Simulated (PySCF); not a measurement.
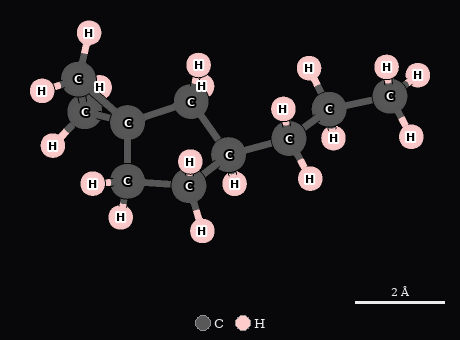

This is the input geometry for a relaxation of C10H18. A ball-and-stick model, seen from a free direction.

The start comes from GFN2-xTB.

Computed with PBE0-D3(BJ)/def2-SVP geometry optimisation, gas phase (PySCF).

```xyz
28

C     3.8396    0.4892    1.3336
C     2.4581    0.8168    0.7798
C     1.7615   -0.4265    0.2298
C     0.4009   -0.1213   -0.3897
C    -0.2812   -1.3599   -0.9778
C    -1.7339   -0.9244   -1.1593
C    -1.9898    0.0343   -0.0035
C    -3.2009   -0.1137    0.8670
C    -3.0976    1.0399   -0.0876
C    -0.6426    0.3997    0.6063
H     4.3188    1.3839    1.7247
H     3.7646   -0.2394    2.1383
H     4.4748    0.0725    0.5546
H     2.5524    1.5586   -0.0166
H     1.8478    1.2560    1.5710
H     2.3989   -0.8843   -0.5318
H     1.6370   -1.1556    1.0348
H     0.5317    0.6190   -1.1862
H    -0.2235   -2.1788   -0.2585
H     0.1775   -1.6873   -1.9101
H    -2.4241   -1.7682   -1.1533
H    -1.8499   -0.4003   -2.1111
H    -3.1028    0.0899    1.9234
H    -3.9070   -0.8993    0.6406
H    -3.7305    1.0338   -0.9629
H    -2.9320    2.0259    0.3211
H    -0.5156   -0.1063    1.5668
H    -0.5529    1.4728    0.7742
```

**What does the optimiser find from here?**

After 3 geometry steps the energy has fallen by 0.071 eV. The atom that moves furthest after the best rigid fit is H21 (0.069 Å). Largest moves by element: H 0.069 Å, C 0.033 Å. Among the contacts that change: C8–H23 1.080 → 1.094 Å, C10–H27 1.093 → 1.105 Å, C4–H18 1.095 → 1.107 Å, C10–H28 1.090 → 1.101 Å. Bond angles that change, for instance: H14–C2–H15 107.7° → 105.7°. The run took about 5 core-minutes on a shared host.

Step by step:

```tsv
step	E − E(0), eV
0	0.0000
1	-0.0696
2	-0.0707
3	-0.0708
```

Final geometry:

```xyz
28

C     3.8585    0.5137    1.3284
C     2.4744    0.8125    0.7744
C     1.7683   -0.4189    0.2220
C     0.3942   -0.1465   -0.3702
C    -0.2986   -1.3754   -0.9636
C    -1.7397   -0.9166   -1.1718
C    -2.0035    0.0373   -0.0052
C    -3.2229   -0.1064    0.8579
C    -3.1061    1.0512   -0.0893
C    -0.6514    0.3784    0.6220
H     4.3440    1.4188    1.7239
H     3.8095   -0.2220    2.1474
H     4.5183    0.0942    0.5519
H     2.5488    1.5732   -0.0231
H     1.8535    1.2690    1.5642
H     2.4067   -0.8855   -0.5498
H     1.6676   -1.1741    1.0243
H     0.5042    0.6000   -1.1803
H    -0.2615   -2.1990   -0.2285
H     0.1828   -1.7386   -1.8847
H    -2.4595   -1.7487   -1.2097
H    -1.8232   -0.3727   -2.1281
H    -3.1165    0.0908    1.9291
H    -3.9337   -0.9026    0.6167
H    -3.7339    1.0493   -0.9857
H    -2.9246    2.0459    0.3289
H    -0.5328   -0.1533    1.5837
H    -0.5440    1.4534    0.8328
```

After the run, drawn alike:

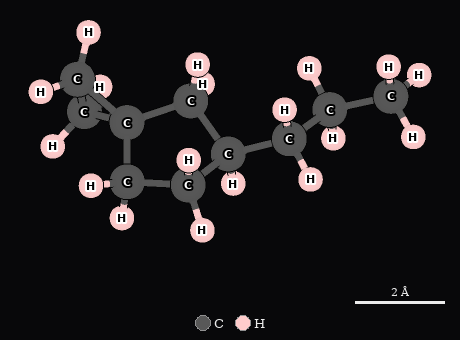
